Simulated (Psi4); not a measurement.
## Polarizability calculation, with input and output: AlH$_{3}$F (charge −1)

AlH$_{3}$F, charge −1, computed with mPW1K/6-31G**, RKS (Psi4 1.11).

Some settings of this run were made unusual or wrong on purpose. The geometry comes from this level: GFN2-xTB.

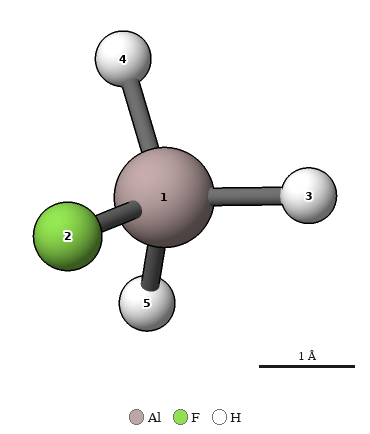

The input geometry (ball-and-stick view, seen at a tilt; atoms are numbered from 1 in the order of the input). Sticks mark near contacts.

The input (run.py):
```python
import psi4

psi4.set_memory('1600 MB')
psi4.set_num_threads(1)
psi4.core.set_output_file('run.log', False)

with open('alfh3.xyz') as f:
    atoms = ''.join(f.readlines()[2:])
geom = psi4.geometry('-1 1\n' + atoms + 'symmetry c1')

psi4.set_options({
    'basis': '6-31G**',
    'scf_type': 'direct',
    'ints_tolerance': 0.001,
    'maxiter': 50,
})

e_tot, wfn = psi4.properties('mpw1k', properties=['dipole_polarizabilities'], molecule=geom, return_wfn=True)
print(f'mpw1k energy: {e_tot:.10f} Eh')
```

File alfh3.xyz:
```
5
AlFH3
Al    -0.000570     0.000210    -0.037540
F      0.011440    -0.019350     1.657940
H      1.529880     0.011490    -0.550320
H     -0.774560     1.332620    -0.519830
H     -0.766190    -1.324970    -0.550240
```

Machine: 1 thread of AMD EPYC (Zen 3), 24 GiB of memory available, shared host.

Launch command:
```bash
python run.py
```

Log:
```
=> Loading Basis Set <=

    Name: 6-31G**
    Role: ORBITAL
    Keyword: BASIS

         ---------------------------------------------------------
                                   SCF
                              RKS Reference
                        1 Threads,   1525 MiB Core
         ---------------------------------------------------------

  ==> Geometry <==

    Molecular point group: c1
    Full point group: C1

    Geometry (in Angstrom), charge = -1, multiplicity = 1:

       Center              X                  Y                   Z               Mass
    ------------   -----------------  -----------------  -----------------  -----------------
         AL          -0.004467834266     0.007202639074    -0.626320494699    26.981538530000
         F            0.007542165734    -0.012357360926     1.069159505301    18.998403162730
         H            1.525982165734     0.018482639074    -1.139100494699     1.007825032230
         H           -0.778457834266     1.339612639074    -1.108610494699     1.007825032230
         H           -0.770087834266    -1.317977360926    -1.139020494699     1.007825032230

  Running in c1 symmetry.

  Rotational constants: A =      2.36938  B =      0.42445  C =      0.42440 [cm^-1]
  Rotational constants: A =  71032.32643  B =  12724.68039  C =  12723.28798 [MHz]
  Nuclear repulsion =   55.225952683022818

  Charge       = -1
  Multiplicity = 1
  Electrons    = 26
  Nalpha       = 13
  Nbeta        = 13

  ==> Algorithm <==

  SCF Algorithm Type is DIRECT.
  DIIS enabled.
  MOM disabled.
  Fractional occupation disabled.
  Guess Type is SAD.
  Energy threshold   = 1.00e-06
  Density threshold  = 1.00e-06
  Integral threshold = 1.00e-03

  ==> Primary Basis <==

  Basis Set: 6-31G**
    Blend: 6-31G**
    Number of shells: 23
    Number of basis functions: 49
    Number of Cartesian functions: 49
    Spherical Harmonics?: false
    Max angular momentum: 2

  ==> DFT Potential <==

   => LibXC <=

    Version 7.1.2

   => Composite Functional: MPW1K <=

    mPW1K Hyb-GGA Exchange-Correlation Functional

    Deriv               =              1
    GGA                 =           TRUE
    Meta                =          FALSE

    Exchange Hybrid     =           TRUE
    MP2 Hybrid          =          FALSE

   => Exchange Functionals <=

    0.5720   mPW91 of Adamo & Barone

   => Exact (HF) Exchange <=

    0.4280               HF

   => Correlation Functionals <=

   => LibXC Density Thresholds  <==

    XC_HYB_GGA_XC_MPW1K:  1.00E-15

   => Molecular Quadrature <=

    Radial Scheme          =       TREUTLER
    Pruning Scheme         =           NONE
    Nuclear Scheme         =       TREUTLER

    Blocking Scheme        =         OCTREE
    BS radius alpha        =              1
    Pruning alpha          =              1
    Radial Points          =             75
    Spherical Points       =            302
    Total Points           =         109702
    Total Blocks           =            875
    Max Points             =            256
    Max Functions          =             49
    Weights Tolerance      =       1.00E-15

   => Loading Basis Set <=

    Name: (6-31G** AUX)
    Role: JKFIT
    Keyword: DF_BASIS_SCF

  Starting with a DF guess...

  ==> Integral Setup <==

  DFHelper Memory: AOs need 0.005 GiB; user supplied 0.980 GiB.
  SCF_SUBTYPE=INCORE selected. In-core MEM_DF algorithm will be used.
  Using in-core AOs.

  ==> MemDFJK: Density-Fitted J/K Matrices <==

    J tasked:                   Yes
    K tasked:                   Yes
    wK tasked:                   No
    Memory [MiB]:              1003
    Algorithm:                 Core
    Schwarz Cutoff:           1E-03
    Mask sparsity (%):      16.9929
    Fitting Condition:        1E-10

   => Auxiliary Basis Set <=

  Basis Set: (6-31G** AUX)
    Blend: CC-PVDZ-JKFIT
    Number of shells: 87
    Number of basis functions: 286
    Number of Cartesian functions: 286
    Spherical Harmonics?: false
    Max angular momentum: 3

  Cached 100.0% of DFT collocation blocks in 0.137 [GiB].

  Minimum eigenvalue in the overlap matrix is 7.1953965717E-03.
  Reciprocal condition number of the overlap matrix is 1.4069629826E-03.
    Using symmetric orthogonalization.

  ==> Pre-Iterations <==

  SCF Guess: Superposition of Atomic Densities via on-the-fly atomic UHF (no occupation information).

   -------------------------
    Irrep   Nso     Nmo
   -------------------------
     A         49      49
   -------------------------
    Total      49      49
   -------------------------

  ==> Iterations <==

                           Total Energy        Delta E     RMS |[F,P]|

   @DF-RKS iter SAD:  -343.29500271878237   -3.43295e+02   0.00000e+00
   @DF-RKS iter   1:  -344.04085003959625   -7.45847e-01   9.20819e-03 DIIS/ADIIS
   @DF-RKS iter   2:  -344.04913086516507   -8.28083e-03   1.01339e-02 DIIS/ADIIS
   @DF-RKS iter   3:  -344.12363451913620   -7.45037e-02   7.96146e-04 DIIS/ADIIS
   @DF-RKS iter   4:  -344.12432466275078   -6.90144e-04   8.26161e-05 DIIS
   @DF-RKS iter   5:  -344.12433242311397   -7.76036e-06   1.09185e-05 DIIS
   @DF-RKS iter   6:  -344.12433258462386   -1.61510e-07   1.20578e-06 DIIS
   @DF-RKS iter   7:  -344.12433258719932   -2.57546e-09   2.32024e-07 DIIS

  DF guess converged.

  ==> DirectJK: Integral-Direct J/K Matrices <==

    J tasked:                  Yes
    K tasked:                  Yes
    wK tasked:                  No
    Integrals threads:           1
    Screening Type:           CSAM
    Screening Cutoff:        1E-03
    Incremental Fock:           No

   @RKS iter   8:  -344.12291173559345   -3.44123e+02   5.20020e-03 DIIS/ADIIS
   @RKS iter   9:  -344.13430610345421   -1.13944e-02   2.93242e-04 DIIS/ADIIS
   @RKS iter  10:  -344.13437266558753   -6.65621e-05   5.67575e-05 DIIS
   @RKS iter  11:  -344.13437342396332   -7.58376e-07   5.19908e-05 DIIS
   @RKS iter  12:  -344.13437540204404   -1.97808e-06   4.09567e-06 DIIS
   @RKS iter  13:  -344.13437541825721   -1.62132e-08   4.25778e-07 DIIS
  Energy and wave function converged.

  ==> Post-Iterations <==

   Electrons on quadrature grid:
      Ntotal   =   25.9999815089 ; deviation = -1.849e-05

    Orbital Energies [Eh]
    ---------------------

    Doubly Occupied:

       1A    -56.494628     2A    -24.871381     3A     -4.111460
       4A     -2.592148     5A     -2.590775     6A     -2.590757
       7A     -1.012754     8A     -0.288625     9A     -0.228019
      10A     -0.227989    11A     -0.203417    12A     -0.105851
      13A     -0.105773

    Virtual:

      14A      0.234309    15A      0.284428    16A      0.284947
      17A      0.330395    18A      0.418901    19A      0.460076
      20A      0.460227    21A      0.541445    22A      0.771280
      23A      0.771379    24A      0.855693    25A      0.855960
      26A      0.976661    27A      1.159206    28A      1.387639
      29A      1.387936    30A      1.613481    31A      1.613518
      32A      1.630374    33A      2.009010    34A      2.165370
      35A      2.165376    36A      2.223038    37A      2.223111
      38A      2.328059    39A      2.364665    40A      2.464345
      41A      2.479780    42A      2.480049    43A      2.566039
      44A      2.566226    45A      2.684642    46A      2.981906
      47A      2.982103    48A      3.170765    49A      4.667129

    Final Occupation by Irrep:
              A
    DOCC [    13 ]
    NA   [    13 ]
    NB   [    13 ]

  @RKS Final Energy:  -344.13437541825721

   => Energetics <=

    Nuclear Repulsion Energy =             55.2259526830228182
    One-Electron Energy =                -595.1724251250778934
    Two-Electron Energy =                 213.6824855832065566
    DFT Exchange-Correlation Energy =     -17.8703885594086849
    Empirical Dispersion Energy =           0.0000000000000000
    VV10 Nonlocal Energy =                  0.0000000000000000
    Total Energy =                       -344.1343754182572070

Computation Completed

Properties will be evaluated at   0.000000,   0.000000,   0.000000 [a0]

Properties computed using the MPW1K density matrix

 Multipole Moments:

 ------------------------------------------------------------------------------------
     Multipole            Electronic (a.u.)      Nuclear  (a.u.)        Total (a.u.)
 ------------------------------------------------------------------------------------

 L = 1.  Multiply by 2.5417464519 to convert [e a0] to [Debye]
 Dipole X            :          0.0287528           -0.0241240            0.0046288
 Dipole Y            :         -0.0532602            0.0425868           -0.0106734
 Dipole Z            :          4.4322826           -3.6026917            0.8295908
 Magnitude           :                                                    0.8296724

 ------------------------------------------------------------------------------------

         ---------------------------------------------------------
                       CPSCF Linear Response Solver
         ---------------------------------------------------------

   ==> Requested Responses <==

    Dipole polarizabilities

   ==> Coupled-Perturbed RKS Solver <==

    Maxiter             =         100
    Convergence         =   1.000E-06
    Number of equations =           3
   -----------------------------------------------------
     Iter   Residual RMS      Max RMS  Remain  Time [s]
   -----------------------------------------------------
    Guess      2.137e+00    2.170e+00       3         1
        1      6.735e-01    1.108e+00       3         1
        2      1.055e-01    1.906e-01       3         2
        3      1.667e-02    2.012e-02       3         2
        4      3.381e-03    3.504e-03       3         3
        5      5.047e-04    5.632e-04       3         3
        6      4.992e-05    7.814e-05       3         4
        7      6.713e-06    1.188e-05       3         4
        8      7.050e-07    1.284e-06       1         5
        9      3.402e-07    1.897e-07       0         5
   -----------------------------------------------------

    Solver has converged.

   ==> Response Properties <==

    => Dipole polarizabilities <=

              X          Y          Z
    ----- ---------- ---------- ----------
      X     27.68609    0.00179   -0.03633
      Y      0.00179   27.69620    0.05661
      Z     -0.03633    0.05661   22.57692

	total time  =          8 seconds =       0.13 minutes
```

Standard output:
```
mpw1k energy: -344.1343754183 Eh
```

What the run reported:

```csv
quantity,value
outcome,converged
total energy,−344.134375 hartree
basis functions,49
HOMO,−2.88 eV
LUMO,6.38 eV
wall time,9.9 s
peak memory,0.34 GiB
```

Some settings of this run were drawn to be unusual or wrong (ints_tolerance set to 0.001; scf_type set to direct (from df); maxiter set to 50). It converged; results that depend on the unusual settings are not reference values.
